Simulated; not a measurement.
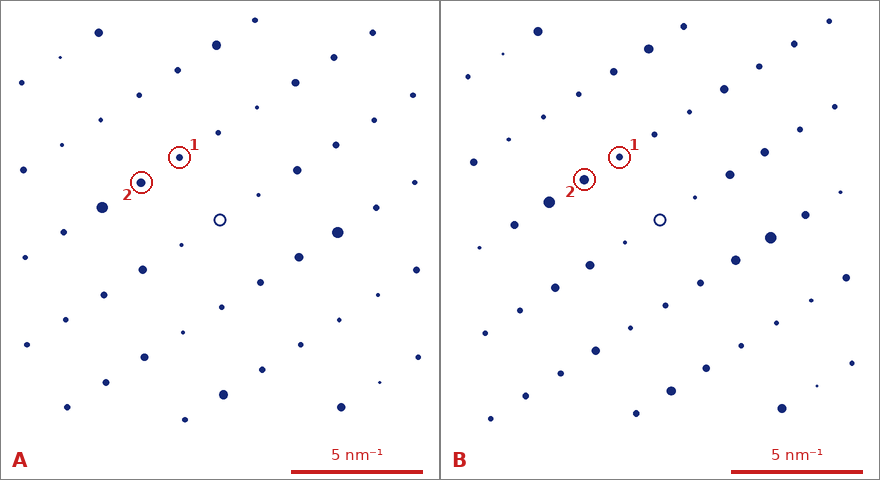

Kinematic electron diffraction patterns (120 kV, B = 0.5 Å², same scale) along [100] of the run's own cell, for the start and the end of one relaxation of Co3Br2 with DFT PBE, scalar-relativistic, plane waves, PAW. k mesh 12×12×6. The start is a generated model structure, and the relaxation ends in the nearest stationary point of its symmetry, not necessarily the ground state. Spot 1 is 0 -1 0 and spot 2 is 0 -1 -1 in both.

Start structure:

```yaml
crystal:
  lattice:
    - [4.01813, 0.00000, 0.00000]
    - [-2.00906, 3.47980, 0.00000]
    - [0.00000, 0.00000, 6.25156]
  atoms:
    - { symbol: Co, position: [0.00000, 0.00000, 0.00000] }
    - { symbol: Co, position: [0.33333, 0.66667, 0.64500] }
    - { symbol: Co, position: [0.66667, 0.33333, 0.35500] }
    - { symbol: Br, position: [0.33333, 0.66667, 0.24500] }
    - { symbol: Br, position: [0.66667, 0.33333, 0.75500] }
```

Which pattern belongs to the start structure, and which to the relaxed one?

Answer. B is the start: its cell gives d(1) = 3.480 Å, d(2) = 3.041 Å and an angle of 29.1°. A is the relaxed structure, with d(1) = 3.503 Å (+0.7 %), d(2) = 2.979 Å (-2.0 %) and 31.7°.

Name reflections whose intensity changes strongly on relaxation.

Answer. 0 1 3 goes from 22 to 8.8 % of the strongest spot; 0 0 3 goes from 30 to 13 % of the strongest spot.

Summarise the relaxation behind the change.

Answer. The volume changed by -8.2 % to 16.05 Å³ an atom; with the mean shift removed, the atoms moved by up to 0.09 Å relative to the cell; the space group stayed P-3m1 (No. 164); the free energy fell by 43 meV an atom. Relaxed cell: a = 4.045 Å, b = 4.045 Å, c = 5.665 Å, α = 90.00°, β = 90.00°, γ = 120.00°.

Cost: the PBE cell relaxation behind this (5 atoms in its input) took 8.2 min on one thread of Arm Neoverse V1, with a peak memory of 0.76 GiB. The command was `dft run input.yaml --threads 1 --pin off --max-ram 2560MiB --backend cpu --events-out ev --progress --plain --runs-dir out`. The host was shared, and the program was a development build.
